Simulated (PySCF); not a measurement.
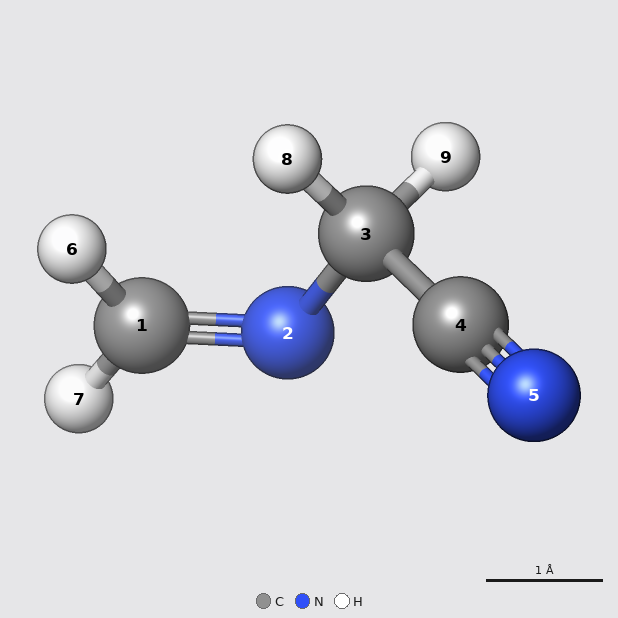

Atoms carry their numbers in the input. The computed structure is the end point of a PBE0-D3(BJ)/def2-SVP optimisation. No frequency run is at hand to confirm it as a minimum.

**What is the geometry at C4?**

C4 has 2 neighbours (C3 at 1.46, N5 at 1.16 Å); the arrangement is linear.

**How are the neighbours of atom 2 arranged?**

N2 has 2 neighbours (C1 at 1.26, C3 at 1.44 Å); the arrangement is bent.

**What is the geometry at C3?**

C3 has 4 neighbours (N2 at 1.44, C4 at 1.46, H8 at 1.11, H9 at 1.10 Å); the arrangement is tetrahedral.

**Describe the coordination of atom 1.**

C1 has 3 neighbours (N2 at 1.26, H6 at 1.11, H7 at 1.10 Å); the arrangement is trigonal planar.

**What is the dihedral angle C1–N2–C3–C4?**

122° in size, that is anticlinal.

The PBE0-D3(BJ)/def2-SVP geometry optimisation behind this (9 atoms in its input) took 26 s (wall time) on one thread of Intel Xeon Platinum 8259CL, with a peak memory of 0.38 GiB. The host was shared with other jobs.
